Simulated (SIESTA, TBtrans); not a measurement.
# 9 atomic layers of InP(001), P-terminated, between Ag(100) leads (relaxed at zero bias, lead layers held): electron transport, part 2 of 3

A study of how the conductance of 9 atomic layers of InP(001), P-terminated, between Ag(100) leads (relaxed at zero bias, lead layers held) changes with the level of theory. The current runs along the third cell vector; the first and last atoms are layers of the leads.

SIESTA 5.4.2 and TBtrans 5.4.2; PBE, numerical atomic orbitals (DZP), PseudoDojo norm-conserving files converted to PSML; other levels are named step by step (the session's first sound run).

So far. Step 2 (Relaxation with the leads held): The path lists 4 of the run's 5 geometries; the energy of the last one is missing from the table. From the first geometry to the last the energy changes by -0.174 eV. Step 3 (The electrode): SIESTA lists orbital radii in bohr. The longest on the lead's atoms, 6.90 bohr, is 3.65 Å, so two such orbitals overlap up to 7.30 Å; the nearest atoms of layers two apart are 10.58 Å apart.

### 4. The junction at zero bias, case PBE, DZP, periodic

This step: PBE, numerical atomic orbitals (DZP), PseudoDojo norm-conserving files converted to PSML; periodic run of the junction (SIESTA 5.4.2).

System of this step: 9 atomic layers of InP(001), P-terminated, between Ag(100) leads as built, then relaxed. The cell holds 35 atoms: 26 Ag, 5 P and 4 In. Cell: a = 4.150 Å, b = 4.150 Å, c = 40.117 Å, α = 90.0°, β = 90.0°, γ = 90.0°. Regions: left electrode layer, 8 atoms (8 Ag); scattering region, 19 atoms (10 Ag, 5 P and 4 In); right electrode layer, 8 atoms (8 Ag). The structure's axis is c.

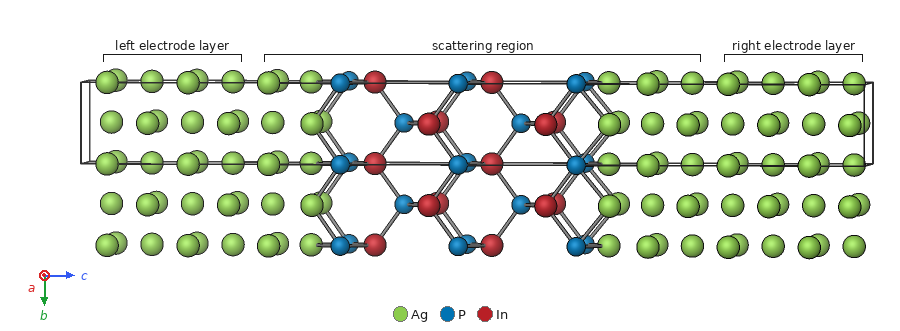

The cell of this step (silver green, phosphorus blue, indium red). 1×2×1 cells are drawn. Some periodic images of atoms are drawn too.

The junction runs as a periodic cell, and its Hamiltonian is saved for the transmission.

DEV.fdf reads:

```
SystemLabel DEV
NumberOfAtoms 35
NumberOfSpecies 3
%block ChemicalSpeciesLabel
  1 47 Ag
  2 15 P
  3 49 In
%endblock ChemicalSpeciesLabel
LatticeConstant 1.0 Ang
%block LatticeVectors
  4.150000 0.000000 0.000000
  0.000000 4.150000 0.000000
  0.000000 0.000000 40.117114
%endblock LatticeVectors
AtomicCoordinatesFormat Ang
%block AtomicCoordinatesAndAtomicSpecies
  0.000000 0.000000 1.037500 1
  2.075000 2.075000 1.037500 1
  2.075000 0.000000 3.112500 1
  0.000000 2.075000 3.112500 1
  0.000000 0.000000 5.187500 1
  2.075000 2.075000 5.187500 1
  2.075000 0.000000 7.262500 1
  0.000000 2.075000 7.262500 1
  0.000000 0.000000 9.307782 1
  2.075000 2.075000 9.298752 1
  2.075000 0.000000 11.268570 1
  0.000000 2.075000 11.531377 1
  0.000000 0.000000 12.976816 2
  2.075000 -0.000000 14.535668 3
  2.075000 2.075000 16.026159 2
  0.000000 2.075000 17.519653 3
  0.000000 0.000000 19.020647 2
  2.075000 -0.000000 20.522013 3
  2.075000 2.075000 22.015607 2
  0.000000 2.075000 23.506191 3
  -0.000000 0.000000 25.066221 2
  2.075000 -0.000000 26.511823 1
  0.000000 2.075000 26.771354 1
  -0.000000 -0.000000 28.740941 1
  2.075000 2.075000 28.750077 1
  2.075000 -0.000000 30.794387 1
  -0.000000 2.075000 30.796941 1
  0.000000 0.000000 32.854614 1
  2.075000 2.075000 32.854614 1
  2.075000 0.000000 34.929614 1
  0.000000 2.075000 34.929614 1
  0.000000 0.000000 37.004614 1
  2.075000 2.075000 37.004614 1
  2.075000 0.000000 39.079614 1
  0.000000 2.075000 39.079614 1
%endblock AtomicCoordinatesAndAtomicSpecies
XC.Functional GGA
XC.Authors PBE
PAO.BasisSize DZP
PAO.EnergyShift 0.01 Ry
PAO.SplitNorm 0.15
Mesh.Cutoff 300 Ry
ElectronicTemperature 300 K
Spin non-polarized
MaxSCFIterations 200
SCF.MustConverge true
SCF.DM.Tolerance 0.0001
SCF.H.Tolerance 0.001 eV
SCF.Mixer.Method Pulay
SCF.Mixer.Weight 0.05
SCF.Mixer.History 10
WriteMullikenPop 1
%block kgrid.MonkhorstPack
  6 0 0 0.0
  0 6 0 0.0
  0 0 2 0.0
%endblock kgrid.MonkhorstPack
%block TS.Elecs
  Left
  Right
%endblock TS.Elecs
%block TS.Elec.Left
  HS ELEC.TSHS
  DM-init bulk
  chemical-potential Left
  semi-inf-direction -A3
  electrode-position 1
  bulk true
  Eta 0.0001 eV
  Out-of-core true
  tbt.Out-of-core false
%endblock TS.Elec.Left
%block TS.Elec.Right
  HS ELEC.TSHS
  DM-init bulk
  chemical-potential Right
  semi-inf-direction +A3
  electrode-position end -1
  bulk true
  Eta 0.0001 eV
  Out-of-core true
  tbt.Out-of-core false
%endblock TS.Elec.Right
%block TS.ChemPots
  Left
  Right
%endblock TS.ChemPots
%block TS.ChemPot.Left
  mu V/2
  contour.eq
    begin
      C-Left
      T-Left
    end
%endblock TS.ChemPot.Left
%block TS.Contour.C-Left
  part circle
  from -110.0 eV + V/2 to -10 kT + V/2
  points 40
  method g-legendre
%endblock TS.Contour.C-Left
%block TS.Contour.T-Left
  part tail
  from prev to inf
  points 10
  method g-fermi
%endblock TS.Contour.T-Left
%block TS.ChemPot.Right
  mu -V/2
  contour.eq
    begin
      C-Right
      T-Right
    end
%endblock TS.ChemPot.Right
%block TS.Contour.C-Right
  part circle
  from -110.0 eV - V/2 to -10 kT - V/2
  points 40
  method g-legendre
%endblock TS.Contour.C-Right
%block TS.Contour.T-Right
  part tail
  from prev to inf
  points 10
  method g-fermi
%endblock TS.Contour.T-Right
TS.Elecs.Neglect.Principal true
TS.Contours.Eq.Pole 2.5 eV
%block TS.Contours.nEq
  neq
%endblock TS.Contours.nEq
%block TS.Contour.nEq.neq
  part line
  from -|V|/2 - 5 kT to |V|/2 + 5 kT
  delta 0.02 eV
  method mid-rule
%endblock TS.Contour.nEq.neq
Diag.ParallelOverK true
SaveElectrostaticPotential true
DM.UseSaveDM true
SolutionMethod diagon
TS.HS.Save true
```

Started as:

```
$ OMP_NUM_THREADS=1 mpirun -n 4 siesta DEV.fdf > periodic.scf0.out
```

Log:

```text
[set-up: chosen lines alone; mixer, timer, moment and ruler lines and repeats of a warning are left out throughout]
                           *  WELCOME TO SIESTA  *
reinit: Reading from file DEV.fdf
reinit: System Label: DEV
Semicore shell(s) with  8 electrons included in the valence for Ag
Semicore shell(s) with 10 electrons included in the valence for In
# WARNING: This information might be incomplete!
siesta: System type = bulk
initatomlists: Number of atoms, orbitals, and projectors:     35   631   630
redata: Spin configuration                          = none
redata: Mesh Cutoff                                 =   300.0000 Ry
redata: Max. number of SCF Iter                     =      200
Total number of electrons:   571.000000
siesta: k-grid: Number of k-points = 46
Attempting to read DM from file... Failed...
InitMesh: MESH = 48 x 48 x 432 = 995328
InitMesh: Mesh cutoff (required, used) =   300.000   320.487 Ry
[...]
iscf     Eharris(eV)        E_KS(eV)     FreeEng(eV)     dDmax    Ef(eV) dHmax(eV)
   scf:    1  -114059.757078  -116575.754070  -116575.787116  1.297359 -1.120483232.386456
   scf:    2   -33418.403426   -92741.768895   -92741.829767  4.994430 -0.798617**********
   scf:    3  -115302.355707  -117639.009380  -117639.031079  5.210791 -1.804283 80.128804
   scf:    4  -117770.909549  -117743.955104  -117743.983418  0.138021 -1.803147 22.134305
   scf:    5  -117743.333798  -117749.468373  -117749.494405  0.053730 -1.853685 23.761970
   scf:    6  -117797.199047  -117776.742837  -117776.768132  0.159397 -2.025989  8.561048
   scf:    7  -117833.318762  -117812.909986  -117812.923692  0.421297 -2.428254  7.140122
   scf:    8  -117817.449916  -117815.703662  -117815.718148  0.072636 -2.483706  2.892590
   scf:    9  -117812.392310  -117815.247464  -117815.262415  0.095588 -2.597800  7.242542
   scf:   10  -117817.185189  -117816.374665  -117816.392394  0.011924 -2.621555  4.439711
   scf:   11  -117817.135124  -117816.845653  -117816.863665  0.007277 -2.638738  1.850761
   scf:   12  -117816.842584  -117816.978063  -117816.994347  0.021378 -2.655566  1.651914
   scf:   13  -117817.010638  -117817.016773  -117817.033071  0.003121 -2.660537  0.595847
   scf:   14  -117816.960919  -117817.005660  -117817.022692  0.011884 -2.674834  1.212315
   scf:   15  -117817.010186  -117817.030113  -117817.046750  0.003081 -2.674562  0.409949
   scf:   16  -117817.029676  -117817.032239  -117817.049106  0.001142 -2.677199  0.162742
   scf:   17  -117817.033345  -117817.034817  -117817.051447  0.009661 -2.690767  0.258235
   scf:   18  -117817.035809  -117817.036172  -117817.052990  0.001282 -2.691993  0.033664
   scf:   19  -117817.036395  -117817.036331  -117817.053099  0.001261 -2.693925  0.046650
   scf:   20  -117817.036530  -117817.036469  -117817.053239  0.001885 -2.695459  0.017057
   scf:   21  -117817.036476  -117817.036475  -117817.053244  0.000223 -2.696086  0.016608
   scf:   22  -117817.036564  -117817.036524  -117817.053294  0.001350 -2.697456  0.007776
   scf:   23  -117817.036534  -117817.036530  -117817.053306  0.000660 -2.698332  0.007076
   scf:   24  -117817.036526  -117817.036528  -117817.053311  0.000307 -2.698857  0.004615
   scf:   25  -117817.036526  -117817.036527  -117817.053312  0.000078 -2.699022  0.003355
   scf:   26  -117817.036523  -117817.036525  -117817.053314  0.000304 -2.699247  0.001645
   scf:   27  -117817.036525  -117817.036525  -117817.053314  0.000039 -2.699319  0.001115
   scf:   28  -117817.036527  -117817.036526  -117817.053314  0.000048 -2.699390  0.000611
SCF Convergence by DM+H criterion
max |DM_out - DM_in|         :     0.0000482769
max |H_out - H_in|      (eV) :     0.0006110357
SCF cycle converged after 28 iterations
[...]
siesta: E_KS(eV) =          -117817.0365
[...]
Max    0.129892    constrained
[...]
siesta: Final energy (eV):
siesta:  Band Struct. =  -16954.982673
siesta:       Kinetic =   42358.487669
siesta:       Hartree =  242312.405102
siesta:         Edftu =       0.000000
siesta:       Eso     =       0.000000
siesta:    Ext. field =       0.000000
siesta:         Exch. =  -17780.211592
siesta:         Corr. =   -1057.147058
siesta:     Bulk bias =       0.000000
siesta:   Exch.-corr. =  -18837.358650
siesta:  Ion-electron = -528668.277145
siesta:       Ion-ion =  145017.706497
siesta:       Ekinion =       0.000000
siesta: D3 dispersion =       0.000000
siesta:         Total = -117817.036526
siesta:         Fermi =      -2.699390
[...]
WARNING: BASIS_ENTHALPY and BASIS_HARRIS_ENTHALPY files are deprecated. They will be removed in future releases.
[...]
Job completed
Job completed
```

Wall time 6.4 min (4 MPI ranks of Arm Neoverse V1, shared host); peak memory 1.5 GiB.

Numbers from this step:

```yaml
free_energy: -117817.0533 eV
fermi_energy: -2.699 eV
orbitals: 631
lead_step: 8.94e-4 eV
```

This run is periodic; the leads' self-energies come in only at the next step. Counted from each run's Fermi level, the end layer's on-site energies lie 8.9e-4 eV from those of the bulk electrode, a small step on average.

### 5. Transmission at zero bias, case PBE, DZP, periodic

This step: PBE, numerical atomic orbitals (DZP), PseudoDojo norm-conserving files converted to PSML; Hamiltonian of the periodic cell between leads' self-energies (TBtrans 5.4.2).

With the Hamiltonian fixed, the transmission follows on an energy grid along the real axis; no further self-consistency is needed.

TBT.fdf reads:

```
TS.Voltage 0 eV
TBT.HS DEV.TSHS
%block TBT.k
  12 0 0 0.0
  0 12 0 0.0
  0 0 1 0.0
%endblock TBT.k
%block TBT.Contour.line
  from -1.02 eV to 1.02 eV
  delta 0.04 eV
  method mid-rule
%endblock TBT.Contour.line
TBT.T.Bulk true
TBT.DOS.Gf true
TBT.T.Eig 0
TBT.Elecs.Eta 0.0001 eV
%include DEV.fdf
```

Started as:

```
$ OMP_NUM_THREADS=1 mpirun -n 4 tbtrans TBT.fdf > periodic.tbt0.out
```

Log:

```text
[set-up: chosen lines alone; mixer, timer, moment and ruler lines and repeats of a warning are left out throughout]
                           *  WELCOME TO TBtrans  *
reinit: Reading from file TBT.fdf
reinit: System Label: DEV
tbt: Number of transport k-points = 74
tbt: Electronic temperature (reference)             =  300.0000 K
tbt: No applied bias
tbt:           >> Electrodes <<
tbt: >> Left
tbt:   Chemical shift                               =    0.000000 eV
tbt:   Electronic temperature                       =  300.000000 K
tbt:   Electrode self-energy imaginary Eta          =  0.1000E-03 eV
tbt: >> Right
tbt:   Chemical shift                               =    0.000000 eV
tbt:   Electronic temperature                       =  300.000000 K
tbt:   Electrode self-energy imaginary Eta          =  0.1000E-03 eV
ts:              >> TBtrans contour <<
 Left principal cell is perfect!
 Right principal cell is perfect!
Region (19): [A]-device
  [ 9 -- 27 ]
  [ 1 -- 8 ]
  [ 9 -- 14 ]
  [ 28 -- 35 ]
  [ 21 -- 27 ]
Region (4): [TRI] device region
tbt: [memory] sum of electrode and sparse: 13.105 MB
tbt: Estimated file size of DEV.TBT.nc: 9.137 MB
[...]
Currents (ensure entire Fermi function window):
Left -> Right, V [V] / I [A]:  0.00000     V /  0.00000     A
Left -> Right, V [V] / P [W]:  0.00000     V /  0.00000     W
```

The job ended after 6.2 min (4 MPI ranks; peak memory 0.23 GiB).

This step gave:

- transmission at the Fermi level: 0.02916
- open channels of the lead: 1.840
- conductance: 0.03149 G₀
- conductance per area: 1.42e13 S/m²

One spin. Table of transmission by energy, zero at the Fermi level:

```csv
energy (eV),transmission
-1.000,0.106
-0.960,0.116
-0.880,0.0985
-0.760,0.0573
-0.640,0.0373
-0.520,0.0349
-0.400,0.0442
-0.280,0.0633
-0.160,0.0326
-0.080,0.0571
-0.040,0.0313
0.000,0.0292
0.040,0.0278
0.160,0.0293
0.280,0.0301
0.400,0.0318
0.520,0.0352
0.640,0.0414
0.760,0.0512
0.880,0.0663
1.000,0.0883
```

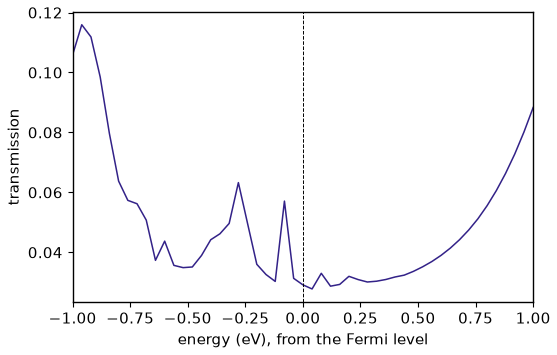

Transmission against energy.

At the mean Fermi level; k in fractions of b1, b2. Transmission by k, the first 40 of 74 rows:

```csv
k1,k2,weight,t
-0.4167,0,0.01389,0.09394
-0.3333,0,0.01389,0.09795
-0.25,0,0.01389,0.08569
-0.1667,0,0.01389,0.02306
-0.08333,0,0.01389,0.1876
0,0,0.006944,0.7543
0.5,0,0.006944,0.09506
-0.4167,0.08333,0.01389,0.02512
-0.3333,0.08333,0.01389,0.01804
-0.25,0.08333,0.01389,0.05098
-0.1667,0.08333,0.01389,0.0321
-0.08333,0.08333,0.01389,0.01009
0,0.08333,0.01389,0.1897
0.08333,0.08333,0.01389,0.01009
0.1667,0.08333,0.01389,0.0321
0.25,0.08333,0.01389,0.05098
0.3333,0.08333,0.01389,0.01804
0.4167,0.08333,0.01389,0.02512
0.5,0.08333,0.01389,0.02527
-0.4167,0.1667,0.01389,0.00143
-0.3333,0.1667,0.01389,0.002376
-0.25,0.1667,0.01389,0.003915
-0.1667,0.1667,0.01389,0.01214
-0.08333,0.1667,0.01389,0.03198
0,0.1667,0.01389,0.02281
0.08333,0.1667,0.01389,0.03198
0.1667,0.1667,0.01389,0.01214
0.25,0.1667,0.01389,0.003915
0.3333,0.1667,0.01389,0.002376
0.4167,0.1667,0.01389,0.00143
0.5,0.1667,0.01389,0.0016
-0.4167,0.25,0.01389,8.65e-4
-0.3333,0.25,0.01389,6.94e-4
-0.25,0.25,0.01389,6.52e-4
-0.1667,0.25,0.01389,0.00389
-0.08333,0.25,0.01389,0.05013
0,0.25,0.01389,0.08421
0.08333,0.25,0.01389,0.05013
0.1667,0.25,0.01389,0.00389
0.25,0.25,0.01389,6.52e-4
```

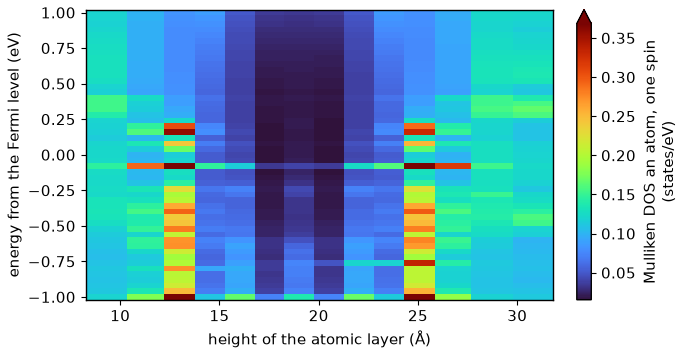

Mulliken DOS an atom, one spin over height of the atomic layer and energy from the Fermi level.

One spin. The open channels of the lead by energy, zero at the Fermi level:

```csv
energy (eV),open channels of the lead
-1.000,1.53
-0.800,1.67
-0.600,1.67
-0.400,1.76
-0.200,1.84
0.000,1.84
0.200,1.81
0.400,1.98
0.600,1.92
0.800,1.98
1.000,1.92
```

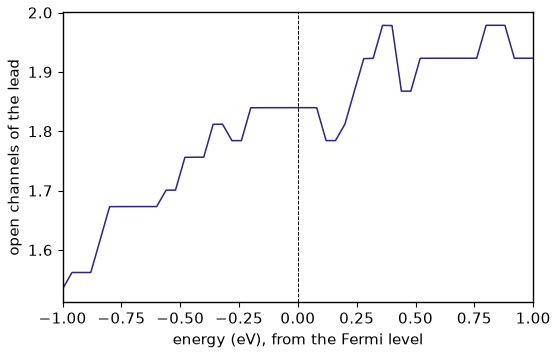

Open channels of the lead, plotted against energy.

One spin; device region. Table of density of states, device by energy, zero at the Fermi level; read off at these points:

```csv
energy (eV),"density of states, device (states/eV)"
-1.000,3.05
-0.840,1.97
-0.760,2.24
-0.680,1.98
-0.600,2.22
-0.520,2.25
-0.400,2.38
-0.240,2.07
-0.080,4.29
0.000,1.60
0.080,2.06
0.160,2.28
0.240,1.63
0.400,1.83
0.520,1.57
0.680,1.59
0.840,1.59
1.000,1.66
```

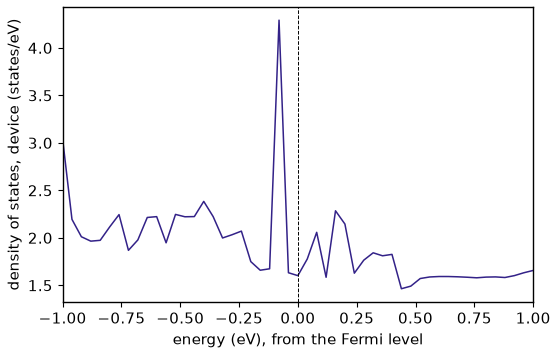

Density of states, device, plotted against energy.

The conductance is 0.0315 G0. By hand: With G0 = 2e²/h = 77.48 µS, G = 0.0315 × 77.48 µS = 2.44 µS, a resistance of 410 kΩ a cell. Per area that is a resistance of 0.0706 Ω µm². The largest transmission lies at normal incidence, 0.75.

[end of part 2 of 3]

[Logs are printed without paths, hosts, clocks, repeated set-up lines and the standing remarks that a program may print on its own settings, such as how far it seeks lower states.]

[Hosts, paths, dates, database ids (printed as entryN), source tags and the programs' standing remarks are cut or masked in the printed files.]

[The hand estimate by Mott's formula is printed only where it lies within 25 % of the full integral.]
